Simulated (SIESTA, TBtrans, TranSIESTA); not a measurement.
# 1 layer of Al in Au(111), on the host's in-plane sites: electron transport, first of a series

How does the conductance change along a series of junctions, the first being 1 layer of Al in Au(111), on the host's in-plane sites? The current runs along the third cell vector; the first and last atoms are layers of the leads.

Main program and level: SIESTA 5.4.2, TranSIESTA 5.4.2 and TBtrans 5.4.2; PBE, numerical atomic orbitals (DZP), PseudoDojo norm-conserving files converted to PSML; Green functions with half-infinite leads, in the first sound run; inputs show where later runs differ.

### 1. Starting point

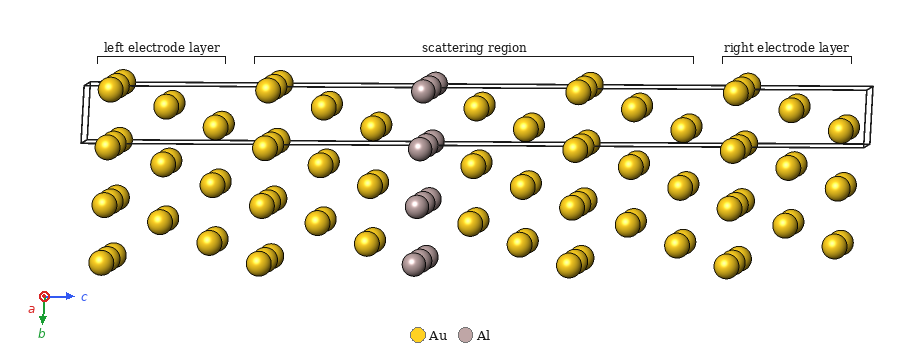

The cell as given, from the side, with the c axis across the page (gold yellow, aluminium light grey). 2×3×1 cells are drawn. Some periodic images of atoms are drawn too.

The cell holds 15 atoms: 14 Au and 1 Al. Cell: a = 2.949 Å, b = 2.949 Å, c = 35.895 Å, α = 90.0°, β = 90.0°, γ = 60.0°. Regions: left electrode layer, 3 atoms (3 Au); scattering region, 9 atoms (8 Au and 1 Al); right electrode layer, 3 atoms (3 Au). The structure's axis is c.

Coordinates:

```xyz
15
Lattice="2.9486 0.0000 0.0000 1.4743 2.5536 0.0000 0.0000 0.0000 35.8950" Properties=species:S:1:pos:R:3 pbc="T T T"
Au    0.0000    0.0000    1.2038
Au    1.4743    0.8512    3.6113
Au    2.9486    1.7024    6.0189
Au    0.0000    0.0000    8.4264
Au    1.4743    0.8512   10.8340
Au    2.9486    1.7024   13.2415
Al    0.0000    0.0000   15.5400
Au    1.4743    0.8512   17.8384
Au    2.9486    1.7024   20.2460
Au    0.0000    0.0000   22.6535
Au    1.4743    0.8512   25.0611
Au    2.9486    1.7024   27.4686
Au    0.0000    0.0000   29.8762
Au    1.4743    0.8512   32.2837
Au    2.9486    1.7024   34.6913
```

### 2. The electrode

The half-infinite leads enter through self-energies, which come from the Hamiltonian of one bulk principal layer. This run also gives the lead's Fermi level, to which the junction is matched.

Input file ELEC.fdf:

```
SystemLabel ELEC
NumberOfAtoms 3
NumberOfSpecies 2
%block ChemicalSpeciesLabel
  1 79 Au
  2 13 Al
%endblock ChemicalSpeciesLabel
LatticeConstant 1.0 Ang
%block LatticeVectors
  2.948635 0.000000 0.000000
  1.474318 2.553593 0.000000
  0.000000 0.000000 7.222652
%endblock LatticeVectors
AtomicCoordinatesFormat Ang
%block AtomicCoordinatesAndAtomicSpecies
  0.000000 0.000000 1.203775 1
  1.474318 0.851198 3.611326 1
  2.948635 1.702395 6.018877 1
%endblock AtomicCoordinatesAndAtomicSpecies
XC.Functional GGA
XC.Authors PBE
PAO.BasisSize DZP
PAO.EnergyShift 0.01 Ry
PAO.SplitNorm 0.15
Mesh.Cutoff 300 Ry
ElectronicTemperature 300 K
Spin non-polarized
MaxSCFIterations 200
SCF.MustConverge true
SCF.DM.Tolerance 0.0001
SCF.H.Tolerance 0.001 eV
SCF.Mixer.Method Pulay
SCF.Mixer.Weight 0.05
SCF.Mixer.History 10
WriteMullikenPop 1
%block kgrid.MonkhorstPack
  10 0 0 0.0
  0 10 0 0.0
  0 0 14 0.0
%endblock kgrid.MonkhorstPack
Diag.ParallelOverK true
TS.HS.Save true
TS.DE.Save true
```

Command:

```console
$ OMP_NUM_THREADS=1 mpirun -n 4 siesta ELEC.fdf > s0.lead.out
```

Output:

```text
[set-up: chosen lines alone; mixer, timer, moment and ruler lines and repeats of a warning are left out throughout]
                           *  WELCOME TO SIESTA  *
reinit: Reading from file ELEC.fdf
reinit: System Label: ELEC
Semicore shell(s) with  8 electrons included in the valence for Au
%block PAO.Basis                 # Define Basis set
# WARNING: This information might be incomplete!
Au                    5                    # Species label, number of l-shells
 n=5   0   1                         # n, l, Nzeta
   2.437
   1.000
 n=6   0   2                         # n, l, Nzeta
   6.130      4.444
   1.000      1.000
 n=5   1   1                         # n, l, Nzeta
   2.867
   1.000
 n=6   1   1                         # n, l, Nzeta
   6.130
   1.000
 n=5   2   2                         # n, l, Nzeta
   4.668      3.122
   1.000      1.000
Al                    2                    # Species label, number of l-shells
 n=3   0   2                         # n, l, Nzeta
   6.130      4.449
   1.000      1.000
 n=3   1   2 P   1                   # n, l, Nzeta, Polarization, NzetaPol
   7.969      5.883
   1.000      1.000
%endblock PAO.Basis
siesta: System type = bulk
initatomlists: Number of atoms, orbitals, and projectors:      3    57    75
redata: Spin configuration                          = none
redata: Mesh Cutoff                                 =   300.0000 Ry
redata: Max. number of SCF Iter                     =      200
Total number of electrons:    57.000000
siesta: k-grid: Number of k-points = 760
Attempting to read DM from file... Failed...
InitMesh: MESH = 30 x 30 x 80 = 72000
InitMesh: Mesh cutoff (required, used) =   300.000   339.069 Ry
[...]
iscf     Eharris(eV)        E_KS(eV)     FreeEng(eV)     dDmax    Ef(eV) dHmax(eV)
   scf:    1   -12069.544115   -12084.332703   -12084.337711  1.795386  0.643170 12.004225
   scf:    2   -12088.711014   -12086.561812   -12086.566583  0.102107  0.366677 10.622071
   scf:    3   -12097.850610   -12094.424525   -12094.426389  0.656159 -1.478472  0.139268
   scf:    4   -12094.395032   -12094.412785   -12094.414698  0.021450 -1.556364  0.293186
   scf:    5   -12094.431413   -12094.425797   -12094.427629  0.021847 -1.604208  0.020069
   scf:    6   -12094.425604   -12094.425710   -12094.427544  0.001255 -1.597349  0.022590
   scf:    7   -12094.425961   -12094.425860   -12094.427696  0.001782 -1.590698  0.007348
mix: Pulay -- inversion failed, > SVD [rank/size] 3 / 6
   scf:    8   -12094.425867   -12094.425864   -12094.427700  0.000396 -1.591829  0.000375
   scf:    9   -12094.425864   -12094.425864   -12094.427700  0.000023 -1.591833  0.000225
SCF Convergence by DM+H criterion
max |DM_out - DM_in|         :     0.0000228936
max |H_out - H_in|      (eV) :     0.0002246150
SCF cycle converged after 9 iterations
[...]
siesta: E_KS(eV) =           -12094.4259
[...]
Max    0.007491    constrained
[...]
siesta: Final energy (eV):
siesta:  Band Struct. =   -1877.687338
siesta:       Kinetic =    3465.732818
siesta:       Hartree =    2219.929076
siesta:         Edftu =       0.000000
siesta:       Eso     =       0.000000
siesta:    Ext. field =       0.000000
siesta:         Exch. =   -2001.146018
siesta:         Corr. =    -123.742737
siesta:     Bulk bias =       0.000000
siesta:   Exch.-corr. =   -2124.888755
siesta:  Ion-electron =   -8258.581048
siesta:       Ion-ion =   -7396.617955
siesta:       Ekinion =       0.000000
siesta: D3 dispersion =       0.000000
siesta:         Total =  -12094.425864
siesta:         Fermi =      -1.591833
[...]
WARNING: BASIS_ENTHALPY and BASIS_HARRIS_ENTHALPY files are deprecated. They will be removed in future releases.
[...]
Mulliken Atomic Populations:
Atom #   charge [q] valence [e]  Species
     1    -0.000013   19.000013  Au
     2     0.000027   18.999973  Au
     3    -0.000013   19.000013  Au
--------------------
 Total    -0.000000
[...]
Job completed
Job completed
```

It took 7.8 s on 4 MPI ranks of Arm Neoverse V1, shared host; peak memory 0.66 GiB.

This step gave:

| Property | Result |
| --- | --- |
| free energy | -12094.4277 eV |
| Fermi energy | -1.592 eV |
| orbitals | 57 |
| largest coupling past the next principal layer | 0 eV |

SIESTA lists orbital radii in bohr. The longest on the lead's atoms, 6.13 bohr, is 3.24 Å, so two such orbitals overlap up to 6.49 Å; the nearest atoms of layers two apart are 9.78 Å apart. The projectors of the pseudopotentials let the Hamiltonian reach a little farther than the overlap.

A principal layer may touch only the next one. The stored Hamiltonian has no element past the next layer.

### 3. Self-consistent junction, 0 V, 15 atoms, case layers 1

This step: PBE, numerical atomic orbitals (DZP), PseudoDojo norm-conserving files converted to PSML; open system by non-equilibrium Green functions (TranSIESTA 5.4.2).

The scattering region is made self-consistent with the leads attached; the density comes from a contour in the complex plane, and the charge is free to flow in or out.

Input file DEV.fdf:

```
SystemLabel DEV
NumberOfAtoms 15
NumberOfSpecies 2
%block ChemicalSpeciesLabel
  1 79 Au
  2 13 Al
%endblock ChemicalSpeciesLabel
LatticeConstant 1.0 Ang
%block LatticeVectors
  2.948635 0.000000 0.000000
  1.474318 2.553593 0.000000
  0.000000 0.000000 35.895039
%endblock LatticeVectors
AtomicCoordinatesFormat Ang
%block AtomicCoordinatesAndAtomicSpecies
  0.000000 0.000000 1.203775 1
  1.474318 0.851198 3.611326 1
  2.948635 1.702395 6.018877 1
  0.000000 0.000000 8.426427 1
  1.474318 0.851198 10.833978 1
  2.948635 1.702395 13.241528 1
  0.000000 0.000000 15.539969 2
  1.474318 0.851198 17.838410 1
  2.948635 1.702395 20.245960 1
  0.000000 0.000000 22.653511 1
  1.474318 0.851198 25.061062 1
  2.948635 1.702395 27.468612 1
  0.000000 0.000000 29.876163 1
  1.474318 0.851198 32.283713 1
  2.948635 1.702395 34.691264 1
%endblock AtomicCoordinatesAndAtomicSpecies
XC.Functional GGA
XC.Authors PBE
PAO.BasisSize DZP
PAO.EnergyShift 0.01 Ry
PAO.SplitNorm 0.15
Mesh.Cutoff 300 Ry
ElectronicTemperature 300 K
Spin non-polarized
MaxSCFIterations 200
SCF.MustConverge true
SCF.DM.Tolerance 0.002
SCF.H.Tolerance 0.03 eV
TS.SCF.DM.Tolerance 0.0001
TS.SCF.H.Tolerance 2.205e-04 Ry
SCF.Mixer.Method Pulay
SCF.Mixer.Weight 0.05
SCF.Mixer.History 10
WriteMullikenPop 1
%block kgrid.MonkhorstPack
  10 0 0 0.0
  0 10 0 0.0
  0 0 2 0.0
%endblock kgrid.MonkhorstPack
%block TS.Elecs
  Left
  Right
%endblock TS.Elecs
%block TS.Elec.Left
  HS ELEC.TSHS
  DM-init bulk
  chemical-potential Left
  semi-inf-direction -A3
  electrode-position 1
  bulk true
  Eta 0.0001 eV
  Out-of-core true
  tbt.Out-of-core false
%endblock TS.Elec.Left
%block TS.Elec.Right
  HS ELEC.TSHS
  DM-init bulk
  chemical-potential Right
  semi-inf-direction +A3
  electrode-position end -1
  bulk true
  Eta 0.0001 eV
  Out-of-core true
  tbt.Out-of-core false
%endblock TS.Elec.Right
%block TS.ChemPots
  Left
  Right
%endblock TS.ChemPots
%block TS.ChemPot.Left
  mu V/2
  contour.eq
    begin
      C-Left
      T-Left
    end
%endblock TS.ChemPot.Left
%block TS.Contour.C-Left
  part circle
  from -130.0 eV + V/2 to -10 kT + V/2
  points 40
  method g-legendre
%endblock TS.Contour.C-Left
%block TS.Contour.T-Left
  part tail
  from prev to inf
  points 10
  method g-fermi
%endblock TS.Contour.T-Left
%block TS.ChemPot.Right
  mu -V/2
  contour.eq
    begin
      C-Right
      T-Right
    end
%endblock TS.ChemPot.Right
%block TS.Contour.C-Right
  part circle
  from -130.0 eV - V/2 to -10 kT - V/2
  points 40
  method g-legendre
%endblock TS.Contour.C-Right
%block TS.Contour.T-Right
  part tail
  from prev to inf
  points 10
  method g-fermi
%endblock TS.Contour.T-Right
TS.Elecs.Neglect.Principal true
TS.Contours.Eq.Pole 2.5 eV
%block TS.Contours.nEq
  neq
%endblock TS.Contours.nEq
%block TS.Contour.nEq.neq
  part line
  from -|V|/2 - 5 kT to |V|/2 + 5 kT
  delta 0.02 eV
  method mid-rule
%endblock TS.Contour.nEq.neq
Diag.ParallelOverK true
SaveElectrostaticPotential true
DM.UseSaveDM true
SolutionMethod transiesta
TS.Voltage 0 eV
TS.SCF.dQ.Converge false
TS.Contours.nEq.Eta 0.005 eV
```

Command:

```console
$ OMP_NUM_THREADS=1 mpirun -n 4 siesta DEV.fdf > s0.scf0.out
```

Output:

```text
[set-up: chosen lines alone; mixer, timer, moment and ruler lines and repeats of a warning are left out throughout]
                           *  WELCOME TO SIESTA  *
reinit: Reading from file DEV.fdf
reinit: System Label: DEV
Semicore shell(s) with  8 electrons included in the valence for Au
# WARNING: This information might be incomplete!
siesta: System type = bulk
initatomlists: Number of atoms, orbitals, and projectors:     15   279   368
redata: Spin configuration                          = none
redata: Mesh Cutoff                                 =   300.0000 Ry
redata: Max. number of SCF Iter                     =      200
Total number of electrons:   269.000000
siesta: k-grid: Number of k-points = 116
Electrode: Left has very few k-points in the semi-infinite direction, at least 20 is recommended.
ts: Voltage                                         =    0.0000 Volts
ts: Electronic temperature                          =  300.000000 K
ts: Solution method                                 =    BTD
ts:           >> Electrodes <<
ts: >> Left
ts:   Semi-infinite direction for electrode         = negative wrt. E3
ts:   Chemical shift                                =    0.000000 eV
ts:   Electronic temperature                        =  300.000000 K
ts:   Bulk H, S in electrode region                 =    T
ts: >> Right
ts:   Semi-infinite direction for electrode         = positive wrt. E3
ts:   Chemical shift                                =    0.000000 eV
ts:   Electronic temperature                        =  300.000000 K
ts:   Bulk H, S in electrode region                 =    T
ts:            >> Residual contour <<
ts:    Number of poles                              =   16
ts:          >> Equilibrium contour <<
 Left principal cell is perfect!
 Right principal cell is perfect!
Attempting to read DM, EDM from TSDE file... Failed...
Attempting to read DM from file... Failed...
transiesta: Initialization run using siesta
InitMesh: MESH = 30 x 30 x 384 = 345600
InitMesh: Mesh cutoff (required, used) =   300.000   316.297 Ry
[...]
iscf     Eharris(eV)        E_KS(eV)     FreeEng(eV)     dDmax    Ef(eV) dHmax(eV)
   scf:    1   -56013.624422   -56335.584258   -56335.594542  1.751436  0.399973179.746534
   scf:    2   -41262.964079   -51772.597357   -51772.614538  5.386074  4.394247**********
   scf:    3   -57250.850118   -56419.541794   -56419.556566  5.389218  0.316065122.487346
   scf:    4   -56491.772949   -56467.514787   -56467.531032  0.221674  0.021583 50.641091
   scf:    5   -56483.032862   -56476.038782   -56476.057873  0.107994 -0.372212 56.016474
   scf:    6   -56508.906204   -56494.903090   -56494.916169  0.288846 -1.452627 39.244015
   scf:    7   -56507.810932   -56503.278482   -56503.290178  0.228353 -2.408291 14.056744
   scf:    8   -56503.772610   -56503.572136   -56503.584050  0.024787 -2.492274 11.314540
   scf:    9   -56501.647149   -56503.595451   -56503.608076  0.087258 -2.755218 11.654735
   scf:   10   -56504.248971   -56504.169012   -56504.182834  0.058574 -2.774466  3.860517
   scf:   11   -56500.817270   -56503.189304   -56503.201567  0.045676 -2.741508 16.998347
   scf:   12   -56504.171856   -56503.729077   -56503.742083  0.016078 -2.758468 12.147328
   scf:   13   -56503.064466   -56504.048597   -56504.061225  0.043827 -2.809346  7.382307
   scf:   14   -56504.298984   -56504.229017   -56504.242680  0.009885 -2.796452  1.682486
   scf:   15   -56504.225534   -56504.237556   -56504.251543  0.004498 -2.796584  0.868208
   scf:   16   -56504.230088   -56504.234425   -56504.248450  0.005797 -2.810946  1.412738
   scf:   17   -56504.179032   -56504.226389   -56504.239924  0.009106 -2.841594  2.081134
   scf:   18   -56504.243103   -56504.241444   -56504.255304  0.004138 -2.846485  0.093382
   scf:   19   -56504.241514   -56504.241545   -56504.255435  0.000858 -2.852736  0.144557
   scf:   20   -56504.241123   -56504.241423   -56504.255341  0.002024 -2.863430  0.245338
   scf:   21   -56504.240835   -56504.241161   -56504.255095  0.001509 -2.857539  0.387693
   scf:   22   -56504.239414   -56504.241242   -56504.255091  0.001617 -2.863429  0.393669
   scf:   23   -56504.239931   -56504.241372   -56504.255299  0.000803 -2.862192  0.311744
   scf:   24   -56504.241489   -56504.241693   -56504.255578  0.000794 -2.864798  0.097833
[... further lines left out ...]
ts-q:   154.600    56.579     0.424    56.579     0.423  0.265E-01
ts-scf:    4   -63833.950010   -63833.938541   -63833.938541  0.003757 -2.865626  2.195414
ts-q:   154.598    56.579     0.424    56.579     0.424  0.245E-01
ts-scf:    5   -63833.956757   -63833.948664   -63833.948664  0.001319 -2.865626  1.792926
ts-q:   154.591    56.579     0.424    56.579     0.424  0.178E-01
ts-scf:    6   -63833.923087   -63833.938412   -63833.938412  0.001159 -2.865626  1.290075
ts-q:   154.579    56.579     0.424    56.579     0.423  0.483E-02
ts-scf:    7   -63833.876060   -63833.915767   -63833.915767  0.002326 -2.865626  0.247201
ts-q:   154.575    56.579     0.423    56.579     0.423  0.101E-02
ts-scf:    8   -63833.882317   -63833.901352   -63833.901352  0.000494 -2.865626  0.020422
ts-q:   154.576    56.579     0.423    56.579     0.423  0.100E-02
ts-scf:    9   -63833.893011   -63833.897184   -63833.897184  0.000237 -2.865626  0.014462
ts-q:   154.577    56.579     0.423    56.579     0.423  0.247E-02
ts-scf:   10   -63833.901033   -63833.898336   -63833.898336  0.000511 -2.865626  0.131163
ts-q:   154.576    56.579     0.423    56.579     0.423  0.104E-02
ts-scf:   11   -63833.894683   -63833.897480   -63833.897480  0.000665 -2.865626  0.117256
ts-q:   154.574    56.579     0.423    56.579     0.423 -0.878E-03
ts-scf:   12   -63833.881570   -63833.890694   -63833.890694  0.000531 -2.865626  0.153482
ts-q:   154.575    56.579     0.423    56.579     0.423  0.439E-03
ts-scf:   13   -63833.898618   -63833.893899   -63833.893899  0.000198 -2.865626  0.062194
ts-q:   154.576    56.579     0.423    56.579     0.423  0.113E-02
ts-scf:   14   -63833.897614   -63833.895364   -63833.895364  0.000141 -2.865626  0.002119
ts-q:   154.576    56.579     0.423    56.579     0.423  0.115E-02
ts-scf:   15   -63833.895593   -63833.895469   -63833.895469  0.000017 -2.865626  0.000910
SCF Convergence by DM+H criterion
max |DM_out - DM_in|         :     0.0000169083
max |H_out - H_in|      (eV) :     0.0009098808
     Q(TS) - Q(dev)          :     0.0011488173
SCF cycle converged after 15 iterations
[...]
siesta: E_KS(eV) =           -56504.2667
[...]
Max    0.639542    constrained
[...]
Max    0.639542    constrained
[...]
transiesta: Charge distribution, target =    269.00000
Total charge                  [Q]  :    269.00115
Device                        [D]  :    154.57596
Left                          [E1] :    56.57919
Left                 / device [C1] :     0.42321
Right                         [E2] :    56.57919
Right                / device [C2] :     0.42279
Other                         [O]  :      0.42081
Excess charge                [dQ]  :  1.14882E-03
[...]
siesta: Final energy (eV):
siesta:  Band Struct. =   -9142.396919
siesta:       Kinetic =   16193.014611
siesta:       Hartree =   16896.188185
siesta:         Edftu =       0.000000
siesta:       Eso     =       0.000000
siesta:    Ext. field =       0.000000
siesta:         Exch. =   -9363.537199
siesta:         Corr. =    -581.813617
siesta:     Bulk bias =       0.000000
siesta:   Exch.-corr. =   -9945.350816
siesta:  Ion-electron =  -51983.326491
siesta:       Ion-ion =  -27664.792191
siesta:       Ekinion =       0.000000
siesta: D3 dispersion =       0.000000
siesta:         Total =  -56504.266701
ts:         E-dN  =       0.000000
ts:     Band Stru =   -5241.119742
ts:       Kinetic =    9267.985012
ts:      Ion-elec =  -52387.925659
ts:         Total =  -63833.895469
siesta:         Fermi =      -2.865626
siesta: Atomic forces (eV/Ang):
siesta:      1    0.000000    0.000000   -0.002115
siesta:      2   -0.000000   -0.000001    0.019802
siesta:      3    0.000001    0.000000    0.001321
siesta:      4   -0.000000    0.000000   -0.045216
siesta:      5   -0.000001   -0.000000   -0.116458
siesta:      6    0.000000    0.000001    0.638876
siesta:      7    0.000002   -0.000002    0.000118
siesta:      8   -0.000002   -0.000001   -0.639542
siesta:      9    0.000001    0.000001    0.119521
siesta:     10    0.000000    0.000000    0.044092
siesta:     11   -0.000001   -0.000001   -0.010308
siesta:     12    0.000001    0.000001    0.029076
siesta:     13    0.000000    0.000000   -0.020165
siesta:     14   -0.000001   -0.000001   -0.019584
siesta:     15    0.000001    0.000001    0.002118
siesta: ----------------------------------------
siesta:    Tot    0.000000   -0.000002    0.001533
[...]
WARNING: BASIS_ENTHALPY and BASIS_HARRIS_ENTHALPY files are deprecated. They will be removed in future releases.
[...]
Mulliken Atomic Populations:
Atom #   charge [q] valence [e]  Species
     1    -0.000013   19.000013  Au
     2     0.000008   18.999992  Au
     3    -0.001195   19.001195  Au
     4     0.001690   18.998310  Au
     5    -0.034233   19.034233  Au
     6     0.266456   18.733544  Au
     7    -0.466461    3.466461  Al
     8     0.266279   18.733721  Au
     9    -0.034002   19.034002  Au
    10     0.000640   18.999360  Au
    11     0.000209   18.999791  Au
    12     0.000461   18.999539  Au
    13    -0.000989   19.000989  Au
    14     0.000013   18.999987  Au
    15    -0.000013   19.000013  Au
--------------------
 Total    -0.001149
[...]
Job completed
Job completed
```

Elapsed: 2.7 min, on 4 MPI ranks; peak memory 0.92 GiB.

Numbers from this step:

| Quantity | Value |
| --- | --- |
| orbitals | 279 |
| excess charge of the open region | 0.00115 e |

The open region is not held to a fixed charge; it ends 0.0011 electron over neutrality, which is small.

[end of part 1 of 3]

[Logs are printed without paths, hosts, clocks, repeated set-up lines and the standing remarks that a program may print on its own settings, such as how far it seeks lower states.]

[Hosts, paths, dates, database ids (printed as entryN), source tags and the programs' standing remarks are cut or masked in the printed files.]

[The hand estimate by Mott's formula is printed only where it lies within 25 % of the full integral.]
